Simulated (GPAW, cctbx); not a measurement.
# Where the spherical-atom model fails for Ge

Ge (space group Fd3̄m, No. 227); a = 5.658 Å. X-ray intensities were simulated from a PBE density from GPAW (a 700 eV cutoff and 8 × 8 × 8 k-points), with known thermal motion and noise (60,000 counts for the strongest reflection, and 1 % on top), and then refined in cctbx with spherical atoms, as is usual. The goodness of fit tells how far the misfit exceeds the noise, for three ranges of the data; d is the spacing of the reflecting planes.

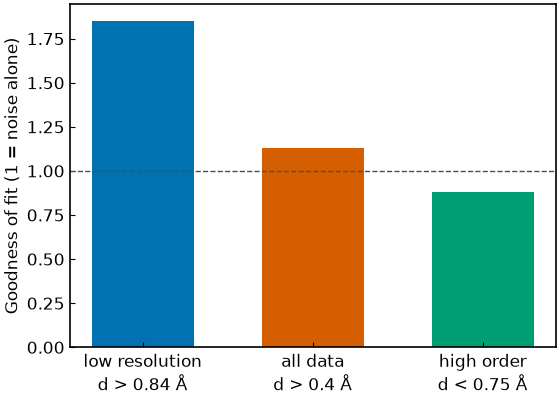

With the low-resolution data alone the goodness of fit is 1.9, with the high-order data 0.9. Electrons moved by bonding scatter mostly to low angles, and spherical atoms can't follow them there. In all three fits the displacement parameters stay within 5 % or three standard uncertainties of the true ones.

| data | unique reflections | goodness of fit | R1 (%) |
| --- | --- | --- | --- |
| low resolution | 15 | 1.85 | 0.28 |
| all data | 94 | 1.13 | 0.21 |
| high order | 75 | 0.88 | 0.17 |

Wall times of the underlying runs (Ge), on shared hosts:

| program | run | level | atoms | k-mesh | cutoff | hardware | runs | wall time |
| --- | --- | --- | --- | --- | --- | --- | --- | --- |
| GPAW | SCF and density | PBE | 2 | 8×8×8 | 700 eV | 4 MPI ranks of Arm Neoverse V2 | 1 | 4.3 s |
| cctbx | simulated reflections | – | – | – | – | 1 thread of Arm Neoverse V2 | 1 | 0.25 s |
| cctbx | refinement | – | – | – | – | 1 thread of Arm Neoverse V2 | 3 | 0.35 to 0.38 s each |

Each time is that of one step. Some steps read the files of earlier runs, which need not all be listed here.
